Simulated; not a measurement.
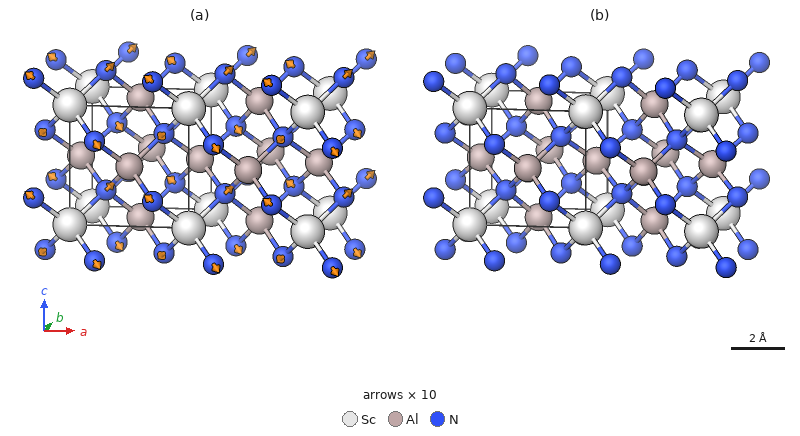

The structure of crystalline ScAl3N4 (a generated structure, set up in P-43m) (coarse preliminary run) before (left) and after (right) a relaxation, at one scale. The orange arrows give the displacements (the part carried along by the change of the cell is left out), magnified 10 times.

Style: ball-and-stick. Shown: the cell of the calculation, repeated 2 × 1 × 1 with one cell outlined, slightly off an axis.

Level of theory: DFT PBEsol, scalar-relativistic, plane waves, PAW. Settings: plane-wave cutoff 420 eV; k-point mesh 4 × 4 × 4; occupations gaussian; smearing width 0.1 eV; no spin polarisation; cell and atoms relaxed; force threshold 0.05 eV/Å; at most 80 steps.

> What changed between the two?

After 3 accepted moves (4 points after the start) the energy has fallen by 0.422 eV per cell of the calculation. The largest force component goes from 0.62 to 0.0023 eV/Å. The pressure goes from −11.81 to −0.30 GPa. The SCF was repeated once at an unchanged geometry on a basis and grid sized afresh for the cell, which shifted the energy by 14.5 meV per cell of the calculation at most. The largest moves relative to the cell, 0.052 Å, are those of N atoms. Sc and Al stay in place. Cell: a = b = c 4.621 → 4.501 Å (−2.6 %). Volume −7.6 %. Some distances before and after: Al–N 1.986 → 1.919 Å. Bond angles that change, for instance: N–Al–N 106.9° → 104.0°. The space group stays P-43m (No. 215). Cost: 9 s on 2 threads of Intel(R) Xeon(R) Platinum 8259CL CPU @ 2.50GHz (Skylake/Cascade Lake) (shared host), peak memory 0.41 GiB.
